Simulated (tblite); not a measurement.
Frequency calculation of C6H12FNSi2

System: C6H12FNSi2.
Method: GFN2-xTB harmonic vibrations, gas phase (tblite 0.8.0).

It belongs to a series of runs on one base structure; here: H on Si replaced by NHCH3.

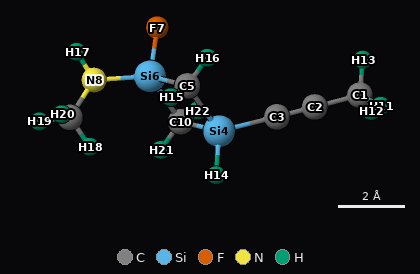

The structure as given in the input (ball-and-stick view, seen at a tilt; atoms are numbered from 1 in the order of the input).

Input file:
```
{"job": {"kind": "ir", "xc": "GFN2-xTB", "basis": "xTB"}, "charge": 0, "multiplicity": 1}
C      4.940743    -0.137019    -0.335998
C      3.549840    -0.344866    -0.001996
C      2.390064    -0.517408     0.277368
Si     0.613601    -0.761535     0.698177
C     -0.279821     0.862387     1.217490
Si    -1.399320     0.784340    -0.329681
F     -1.110696     2.024542    -1.338251
N     -3.109606     0.767655    -0.277810
C     -3.893886    -0.150783     0.507877
C     -0.541011    -0.839700    -0.836921
H      5.557987    -0.249868     0.555116
H      5.258929    -0.866042    -1.081033
H      5.080325     0.865805    -0.739302
H      0.461387    -1.875533     1.644565
H     -0.796961     0.803495     2.171837
H      0.367730     1.733516     1.266848
H     -3.592714     1.632101    -0.465636
H     -3.333492    -1.074105     0.632447
H     -4.831554    -0.378772    -0.003836
H     -4.130734     0.244648     1.502052
H     -1.187606    -1.711885    -0.876479
H     -0.023615    -0.791586    -1.790822
```

The first line tells a small driver script what to run in tblite; the rest is the geometry in Å.

Machine: 1 CPU thread, shared host.

Run as:
```bash
OMP_NUM_THREADS=1 python <driver script> task.json out
```

What the program printed:
```
mode    cm-1     km/mol
  1     -20.3      0.01
  2      17.5      1.01
  3      43.6      0.52
  4      72.7      0.15
  5      86.6      2.13
  6     114.0      3.25
  7     136.0      0.79
  8     155.9      0.54
  9     191.0     16.60
 10     211.0     32.11
 11     222.0      7.26
 12     229.4     11.95
 13     312.5      1.39
 14     318.0      1.42
 15     321.8     18.92
 16     342.5     17.69
 17     457.5     95.91
 18     536.1      5.26
 19     545.9     48.39
 20     598.8      8.91
 21     604.7     89.20
 22     654.8      9.91
 23     664.6      2.39
 24     693.7    171.52
 25     738.2    218.58
 26     759.4    334.67
 27     813.2    312.78
 28     868.8    164.97
 29     907.5      3.60
 30     956.9      2.20
 31    1015.2      5.71
 32    1015.4      6.63
 33    1062.2     26.39
 34    1088.4     91.04
 35    1090.9     41.34
 36    1110.9      4.52
 37    1112.5     22.08
 38    1172.4    121.27
 39    1366.1    104.04
 40    1382.1      1.72
 41    1421.7      0.81
 42    1449.6      6.52
 43    1450.2      6.52
 44    1460.7     10.39
 45    1464.5      1.61
 46    1489.2      2.22
 47    1503.4      2.86
 48    2190.5    436.39
 49    2323.0    257.64
 50    2906.3     69.38
 51    2966.9     69.85
 52    3002.5     19.33
 53    3003.2     17.89
 54    3007.3     27.41
 55    3009.9     29.05
 56    3012.8     54.58
 57    3020.7     20.67
 58    3024.3     19.03
 59    3033.5     30.50
 60    3458.0      2.73
```

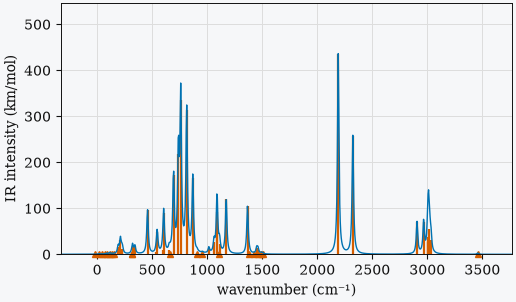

Harmonic infrared spectrum, unscaled: sticks (degenerate modes added up, dark ones marked on the axis) with a Lorentzian envelope of 16 cm⁻¹ full width, scaled to the tallest stick; imaginary modes are drawn at negative wavenumbers. 60 modes from 20i to 3458 cm⁻¹, 1 imaginary beyond 8i (20i cm⁻¹): not a clean minimum; so soft a mode can be a shallow saddle, an incomplete relaxation or noise of the force constants. The strongest line is at 2190 cm⁻¹ (436 km/mol).

Results in brief:

```tsv
quantity	value
outcome	converged
total energy	−817.7738 eV
zero-point energy	103.1990 kcal/mol
wall time	1.5 s
peak memory	0.18 GiB
```

Hardware: one thread of Arm Neoverse V1. The machine was shared with other jobs.
